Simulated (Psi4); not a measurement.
# Run report: C₂H₆O, property calculation

The run: property calculation of C₂H₆O. Method and program: PBE0/def2-TZVPP, RKS, dispersion D4 (Psi4 1.11).

The geometry was optimised with PBE0/def2-TZVP.

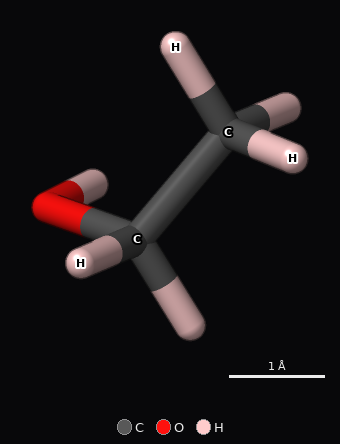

**Figure 1.** The structure as given in the input (stick view, seen at a tilt). Bond lengths as drawn: C–C 1.51 Å, C–H 1.09 to 1.10 Å, C–O 1.41 Å and H–O 0.96 Å.

**Input file (job.dat)**
```
memory 3.3 GB

molecule {
  0 1
  C
  C 1 R2
  O 2 R3 1 A3
  H 1 R4 2 A4 3 D4
  H 1 R5 4 A5 2 D5
  H 1 R6 5 A6 4 D6
  H 2 R7 3 A7 1 D7
  H 2 R8 7 A8 3 D8
  H 3 R9 2 A9 7 D9

  R2 = 1.513346
  R3 = 1.412755
  A3 = 112.94325
  R4 = 1.093136
  A4 = 110.85552
  D4 = 177.23832
  R5 = 1.091872
  A5 = 108.514
  D5 = 121.66524
  R6 = 1.094462
  A6 = 108.14335
  D6 = -116.37521
  R7 = 1.092421
  A7 = 105.48627
  D7 = 120.43056
  R8 = 1.099231
  A8 = 106.94857
  D8 = -118.0564
  R9 = 0.960481
  A9 = 108.27632
  D9 = 179.21291
  symmetry c1
}

set {
  scf_type df
  dft_radial_points 99
  dft_spherical_points 590
}

e, wfn = energy('pbe0-d4/def2-TZVPP', return_wfn=True)
oeprop(wfn, 'DIPOLE', 'MULLIKEN_CHARGES', 'LOWDIN_CHARGES', 'WIBERG_LOWDIN_INDICES', title='PBE0-D4')
print_variables()
```

Command:
```bash
psi4 -n 2 job.dat job.out
```

**Log**
```
Psi4 1.11 release

   => Loading Basis Set <=

    Name: DEF2-TZVPP
    Role: ORBITAL
    Keyword: BASIS

   => PBE0-D4(BJ,EEQ)ATM: Empirical Dispersion <=

        a1 =       0.400856
        a2 =       5.029288
       alp =      16.000000
        s6 =       1.000000
        s8 =       1.200655
        s9 =       1.000000
        ga =       3.000000
        gc =       2.000000
        wf =       6.000000

         ---------------------------------------------------------
                                   SCF
                              RKS Reference
                        2 Threads,   3147 MiB Core
         ---------------------------------------------------------

  ==> Geometry <==

    Molecular point group: c1
    Full point group: C1

    Geometry (in Angstrom), charge = 0, multiplicity = 1:

       Center              X                  Y                   Z               Mass
    ------------   -----------------  -----------------  -----------------  -----------------
         C           -0.015982073801     0.467278914029    -1.206966216361    12.000000000000
         C           -0.015982073801     0.467278914029     0.306379783639    12.000000000000
         O           -0.015982073801    -0.833715031353     0.857098808284    15.994914619570
         H           -0.065200449944     1.487607483026    -1.596136458330     1.007825032230
         H           -0.871253440181    -0.092072119080    -1.591442192197     1.007825032230
         H            0.896289456052     0.007885004402    -1.600113721836     1.007825032230
         H           -0.923717751550     0.943746689237     0.683709930553     1.007825032230
         H            0.834130968273     1.052235503359     0.685117682000     1.007825032230
         H            0.763989955896    -1.295359955298     0.539213060810     1.007825032230

  Running in c1 symmetry.

  Rotational constants: A =      1.15785  B =      0.30962  C =      0.27337 [cm^-1]
  Rotational constants: A =  34711.56382  B =   9282.12495  C =   8195.49835 [MHz]
  Nuclear repulsion =   81.964611888964285

  Charge       = 0
  Multiplicity = 1
  Electrons    = 26
  Nalpha       = 13
  Nbeta        = 13

  ==> Algorithm <==

  SCF Algorithm Type is DF.
  DIIS enabled.
  MOM disabled.
  Fractional occupation disabled.
  Guess Type is SAD.
  Energy threshold   = 1.00e-06
  Density threshold  = 1.00e-06
  Integral threshold = 1.00e-12

  ==> Primary Basis <==

  Basis Set: DEF2-TZVPP
    Blend: DEF2-TZVPP
    Number of shells: 69
    Number of basis functions: 177
    Number of Cartesian functions: 198
    Spherical Harmonics?: true
    Max angular momentum: 3

  ==> DFT Potential <==

   => LibXC <=

    Version 7.1.2

   => Composite Functional: PBE0-D4BJEEQATM <=

    PBE0-d4bjeeqatm Hyb-GGA Exchange-Correlation Functional

    Deriv               =              1
    GGA                 =           TRUE
    Meta                =          FALSE

    Exchange Hybrid     =           TRUE
    MP2 Hybrid          =          FALSE

   => Exchange Functionals <=

    0.7500   Perdew, Burke & Ernzerhof

   => Exact (HF) Exchange <=

    0.2500               HF

   => Correlation Functionals <=

    1.0000   Perdew, Burke & Ernzerhof

   => LibXC Density Thresholds  <==

    XC_HYB_GGA_XC_PBEH:  1.00E-15

   => Molecular Quadrature <=

    Radial Scheme          =       TREUTLER
    Pruning Scheme         =           NONE
    Nuclear Scheme         =       TREUTLER

    Blocking Scheme        =         OCTREE
    BS radius alpha        =              1
    Pruning alpha          =              1
    Radial Points          =             99
    Spherical Points       =            590
    Total Points           =         498640
    Total Blocks           =           3548
    Max Points             =            256
    Max Functions          =            175
    Weights Tolerance      =       1.00E-15

   => Loading Basis Set <=

    Name: (DEF2-TZVPP AUX)
    Role: JKFIT
    Keyword: DF_BASIS_SCF

  ==> Integral Setup <==

  DFHelper Memory: AOs need 0.085 GiB; user supplied 0.196 GiB.
  SCF_SUBTYPE=INCORE selected. In-core MEM_DF algorithm will be used.
  Using in-core AOs.

  ==> MemDFJK: Density-Fitted J/K Matrices <==

    J tasked:                   Yes
    K tasked:                   Yes
    wK tasked:                   No
    Memory [MiB]:               200
    Algorithm:                 Core
    Schwarz Cutoff:           1E-12
    Mask sparsity (%):       0.5107
    Fitting Condition:        1E-10

   => Auxiliary Basis Set <=

  Basis Set: (DEF2-TZVPP AUX)
    Blend: DEF2-UNIVERSAL-JKFIT
    Number of shells: 111
    Number of basis functions: 335
    Number of Cartesian functions: 391
    Spherical Harmonics?: true
    Max angular momentum: 4

  Cached 100.0% of DFT collocation blocks in 2.110 [GiB].

  Minimum eigenvalue in the overlap matrix is 3.8799199055E-04.
  Reciprocal condition number of the overlap matrix is 4.5229109052E-05.
    Using symmetric orthogonalization.

  ==> Pre-Iterations <==

  SCF Guess: Superposition of Atomic Densities via on-the-fly atomic UHF (no occupation information).

   -------------------------
    Irrep   Nso     Nmo
   -------------------------
     A        177     177
   -------------------------
    Total     177     177
   -------------------------

  ==> Iterations <==

                           Total Energy        Delta E     RMS |[F,P]|

   @DF-RKS iter SAD:  -154.35920767403769   -1.54359e+02   0.00000e+00
   @DF-RKS iter   1:  -154.60752899590804   -2.48321e-01   4.70798e-03 ADIIS/DIIS
   @DF-RKS iter   2:  -154.45522097618453    1.52308e-01   5.71717e-03 ADIIS/DIIS
   @DF-RKS iter   3:  -154.92270646494123   -4.67485e-01   6.18008e-04 ADIIS/DIIS
   @DF-RKS iter   4:  -154.92596610583468   -3.25964e-03   3.10851e-04 ADIIS/DIIS
   @DF-RKS iter   5:  -154.92713493533444   -1.16883e-03   4.25317e-05 DIIS
   @DF-RKS iter   6:  -154.92715580760600   -2.08723e-05   1.34982e-05 DIIS
   @DF-RKS iter   7:  -154.92715809581640   -2.28821e-06   3.47328e-06 DIIS
   @DF-RKS iter   8:  -154.92715826909119   -1.73275e-07   4.48794e-07 DIIS
  Energy and wave function converged.

  ==> Post-Iterations <==

   Electrons on quadrature grid:
      Ntotal   =   25.9999990771 ; deviation = -9.229e-07

    Orbital Energies [Eh]
    ---------------------

    Doubly Occupied:

       1A    -19.200833     2A    -10.264158     3A    -10.213207
       4A     -1.049661     5A     -0.771460     6A     -0.644000
       7A     -0.519281     8A     -0.469287     9A     -0.449911
      10A     -0.395318    11A     -0.384308    12A     -0.338576
      13A     -0.287980

    Virtual:

      14A      0.039092    15A      0.077501    16A      0.094836
      17A      0.113426    18A      0.124273    19A      0.141201
      20A      0.156851    21A      0.198558    22A      0.209570
      23A      0.241149    24A      0.282197    25A      0.293419
      26A      0.322598    27A      0.375948    28A      0.397184
      29A      0.414208    30A      0.425154    31A      0.444629
      32A      0.449054    33A      0.481165    34A      0.494207
      35A      0.514426    36A      0.526974    37A      0.550964
      38A      0.568483    39A      0.632730    40A      0.687254
      41A      0.741447    42A      0.778915    43A      0.811419
      44A      0.833169    45A      0.865455    46A      0.915219
      47A      0.930109    48A      0.960457    49A      0.993565
      50A      1.034791    51A      1.042937    52A      1.084631
      53A      1.118419    54A      1.143753    55A      1.182984
      56A      1.207241    57A      1.235151    58A      1.272376
      59A      1.279932    60A      1.351482    61A      1.415634
      62A      1.423264    63A      1.426801    64A      1.440716
      65A      1.472099    66A      1.522869    67A      1.532499
      68A      1.553141    69A      1.571157    70A      1.796555
      71A      1.852465    72A      1.884080    73A      1.921836
      74A      1.965767    75A      2.013332    76A      2.072418
      77A      2.105105    78A      2.181019    79A      2.230346
      80A      2.441035    81A      2.489341    82A      2.518595
      83A      2.542283    84A      2.563393    85A      2.576939
      86A      2.664728    87A      2.711241    88A      2.752849
      89A      2.795376    90A      2.844258    91A      2.869000
      92A      2.885777    93A      2.936951    94A      2.946769
      95A      2.970204    96A      3.021960    97A      3.035415
      98A      3.072454    99A      3.101261   100A      3.112223
     101A      3.122219   102A      3.183075   103A      3.193296
     104A      3.235421   105A      3.328437   106A      3.333267
     107A      3.394619   108A      3.417023   109A      3.485478
     110A      3.505807   111A      3.542888   112A      3.577300
     113A      3.594955   114A      3.642213   115A      3.660293
     116A      3.691460   117A      3.750390   118A      3.762809
     119A      3.818058   120A      3.838652   121A      3.852745
     122A      3.915247   123A      3.954164   124A      3.975552
     125A      3.998956   126A      4.025368   127A      4.037410
     128A      4.042331   129A      4.082113   130A      4.140332
     131A      4.147952   132A      4.199639   133A      4.251583
     134A      4.263002   135A      4.311402   136A      4.322666
     137A      4.366473   138A      4.414578   139A      4.525910
     140A      4.550799   141A      4.606619   142A      4.629876
     143A      4.652948   144A      4.788572   145A      4.841670
     146A      4.879028   147A      4.897232   148A      4.935963
     149A      4.976755   150A      5.080404   151A      5.196652
     152A      5.227796   153A      5.313951   154A      5.319136
     155A      5.340370   156A      5.356127   157A      5.424513
     158A      5.492908   159A      5.528752   160A      5.564384
     161A      5.656048   162A      5.664557   163A      5.708704
     164A      5.761681   165A      6.002952   166A      6.125056
     167A      6.519386   168A      6.687244   169A      6.744904
     170A      6.803952   171A      6.922194   172A      7.050936
     173A      7.423660   174A      7.475331   175A     23.370390
     176A     23.698879   177A     44.041042

    Final Occupation by Irrep:
              A
    DOCC [    13 ]
    NA   [    13 ]
    NB   [    13 ]

  @DF-RKS Final Energy:  -154.92715826909119

   => Energetics <=

    Nuclear Repulsion Energy =             81.9646118889642850
    One-Electron Energy =                -372.1370949931634868
    Two-Electron Energy =                 151.5932469733861581
    DFT Exchange-Correlation Energy =     -16.3449009790192896
    Empirical Dispersion Energy =          -0.0030211592588533
    VV10 Nonlocal Energy =                  0.0000000000000000
    Total Energy =                       -154.9271582690911941

Computation Completed

Properties will be evaluated at   0.000000,   0.000000,   0.000000 [a0]

Properties computed using the SCF density matrix

 Multipole Moments:

 ------------------------------------------------------------------------------------
     Multipole            Electronic (a.u.)      Nuclear  (a.u.)        Total (a.u.)
 ------------------------------------------------------------------------------------

 L = 1.  Multiply by 2.5417464519 to convert [e a0] to [Debye]
 Dipole X            :         -0.1665291            0.5945027            0.4279735
 Dipole Y            :         -1.7389563            1.9684697            0.2295134
 Dipole Z            :          2.2697942           -2.6954672           -0.4256730
 Magnitude           :                                                    0.6457827

 ------------------------------------------------------------------------------------

	total time  =         30 seconds =       0.50 minutes

Properties will be evaluated at   0.000000,   0.000000,   0.000000 [a0]

Properties computed using the PBE0-D4 density matrix

 Multipole Moments:

 ------------------------------------------------------------------------------------
     Multipole            Electronic (a.u.)      Nuclear  (a.u.)        Total (a.u.)
 ------------------------------------------------------------------------------------

 L = 1.  Multiply by 2.5417464519 to convert [e a0] to [Debye]
 Dipole X            :         -0.1665291            0.5945027            0.4279735
 Dipole Y            :         -1.7389563            1.9684697            0.2295134
 Dipole Z            :          2.2697942           -2.6954672           -0.4256730
 Magnitude           :                                                    0.6457827

 ------------------------------------------------------------------------------------
  Mulliken Charges: (a.u.)
   Center  Symbol    Alpha    Beta     Spin     Total
       1     C     3.12917  3.12917  0.00000 -0.25834
       2     C     2.97525  2.97525  0.00000  0.04951
       3     O     4.17497  4.17497  0.00000 -0.34994
       4     H     0.46310  0.46310  0.00000  0.07380
       5     H     0.45290  0.45290  0.00000  0.09420
       6     H     0.46653  0.46653  0.00000  0.06693
       7     H     0.46391  0.46391  0.00000  0.07219
       8     H     0.47033  0.47033  0.00000  0.05935
       9     H     0.40385  0.40385  0.00000  0.19231

   Total alpha = 13.00000, Total beta = 13.00000, Total charge =  0.00000

  Lowdin Charges: (a.u.)
   Center  Symbol    Alpha    Beta     Spin     Total
       1     C     3.00861  3.00861  0.00000 -0.01722
       2     C     3.07332  3.07332  0.00000 -0.14665
       3     O     3.86878  3.86878  0.00000  0.26244
       4     H     0.49320  0.49320  0.00000  0.01361
       5     H     0.49387  0.49387  0.00000  0.01226
       6     H     0.49699  0.49699  0.00000  0.00602
       7     H     0.49354  0.49354  0.00000  0.01292
       8     H     0.50067  0.50067  0.00000 -0.00133
       9     H     0.57102  0.57102  0.00000 -0.14204

  Total alpha = 13.00000, Total beta = 13.00000, Total charge =  0.00000

  Wiberg Bond Indices using Orthogonal Lowdin Orbitals:

  Irrep: 1 Size: 9 x 9

                 1                   2                   3                   4                   5

    1     0.00000000000000     1.14485246350425     0.10934439861978     0.94259540822765     0.94415300349779
    2     1.14485246350425     0.00000000000000     1.43864673858861     0.11982827670383     0.11678085020963
    3     0.10934439861978     1.43864673858861     0.00000000000000     0.01324706956068     0.00893185239845
    4     0.94259540822765     0.11982827670383     0.01324706956068     0.00000000000000     0.09223105372178
    5     0.94415300349779     0.11678085020963     0.00893185239845     0.09223105372178     0.00000000000000
    6     0.94653299180635     0.11776381612451     0.00736832209978     0.09381756096533     0.09250922526494
    7     0.11485323001943     0.93189140529046     0.08073473208871     0.00484327546955     0.00568968832488
    8     0.11573821114211     0.93926462924647     0.08553919546976     0.00510445657899     0.01187266380940
    9     0.01799562613173     0.18047931723518     1.42687613610275     0.00167756901312     0.00156010649676

                 6                   7                   8                   9

    1     0.94653299180635     0.11485323001943     0.11573821114211     0.01799562613173
    2     0.11776381612451     0.93189140529046     0.93926462924647     0.18047931723518
    3     0.00736832209978     0.08073473208871     0.08553919546976     1.42687613610275
    4     0.09381756096533     0.00484327546955     0.00510445657899     0.00167756901312
    5     0.09250922526494     0.00568968832488     0.01187266380940     0.00156010649676
    6     0.00000000000000     0.01154202248090     0.00586645912238     0.00349284834479
    7     0.01154202248090     0.00000000000000     0.09439150582200     0.01478099020414
    8     0.00586645912238     0.09439150582200     0.00000000000000     0.00994911173913
    9     0.00349284834479     0.01478099020414     0.00994911173913     0.00000000000000

  Atomic Valences:

 #  #
 Irrep: 1
      1:    4.336065332949105
      2:    4.989507496902953
      3:    3.170688444928519
      4:    1.273344670240947
      5:    1.273728443723629
      6:    1.278893246208974
      7:    1.258726849700084
      8:    1.267726232930244
      9:    1.656811705267600

  Variable Map:
  ----------------------------------------------------------------------------
  "CURRENT ENERGY"                                  =>    -154.927158269091
  "CURRENT REFERENCE ENERGY"                        =>    -154.927158269091
  "DD SOLVATION ENERGY"                             =>       0.000000000000
  "DFT FUNCTIONAL TOTAL ENERGY"                     =>    -154.924137109832
  "DFT TOTAL ENERGY"                                =>    -154.927158269091
  "DFT VV10 ENERGY"                                 =>       0.000000000000
  "DFT XC ENERGY"                                   =>     -16.344900979019
  "DISPERSION CORRECTION ENERGY"                    =>      -0.003021159259
  "GRID ELECTRONS ALPHA"                            =>      12.999999538574
  "GRID ELECTRONS BETA"                             =>      12.999999538574
  "GRID ELECTRONS TOTAL"                            =>      25.999999077148
  "NUCLEAR REPULSION ENERGY"                        =>      81.964611888964
  "ONE-ELECTRON ENERGY"                             =>    -372.137094993163
  "PBE0-D4(BJ,EEQ)ATM DISPERSION CORRECTION ENERGY" =>      -0.003021159259
  "PCM POLARIZATION ENERGY"                         =>       0.000000000000
  "PE ENERGY"                                       =>       0.000000000000
  "SCF ITERATION ENERGY"                            =>    -154.927158269091
  "SCF ITERATIONS"                                  =>       8.000000000000
  "SCF TOTAL ENERGY"                                =>    -154.927158269091
  "TWO-ELECTRON ENERGY"                             =>     151.593246973386
  "XC GRID RADIAL POINTS"                           =>      99.000000000000
  "XC GRID SPHERICAL POINTS"                        =>     590.000000000000
  "XC GRID TOTAL POINTS"                            =>  498640.000000000000

  Array Variable Map:
  ----------------------------------------------------------------------------
  "CURRENT DIPOLE"                                  =>       0.427973535867 ... -0.425673019613 1 by 3
  "PBE0-D4 DIPOLE"                                  =>       0.427973535867 ... -0.425673019613 1 by 3
  "SCF DIPOLE"                                      =>       0.427973535867 ... -0.425673019613 1 by 3
  "SCF TOTAL ENERGIES"                              =>    -154.359207674038 ... -154.927158269091 1 by 9

    Psi4 run time: 0:00:30.00
```

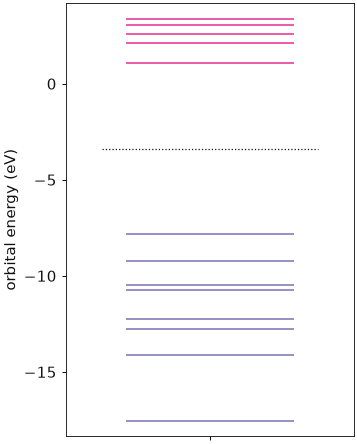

**Figure 2.** Orbital energies near the frontier; the dotted line parts filled from empty levels, and levels within 0.02 eV of each other stand side by side. Highest filled −7.84 eV, lowest empty 1.06 eV, 8.90 eV apart.

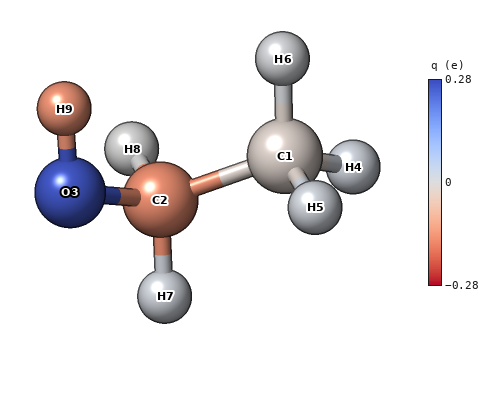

**Figure 3.** Löwdin charges, as the colour of each atom (ball-and-stick view, seen at a tilt; atoms are numbered from 1 in the order of the input). By element: C −0.15 to −0.02, O +0.26 and H −0.14 to +0.01 e.

**Results in brief**

```csv
quantity,value
outcome,converged
total energy,−154.927158 hartree
dispersion energy,−0.003021 hartree
basis functions,177
HOMO,−7.84 eV
LUMO,1.06 eV
dipole moment,1.64 D
hardware,"2 threads of Intel Xeon @ 2.50GHz (Skylake/Cascade Lake), 189 GiB of memory available, shared host"
wall time,33 s (CPU time 99 s)
peak memory,2.5 GiB
```
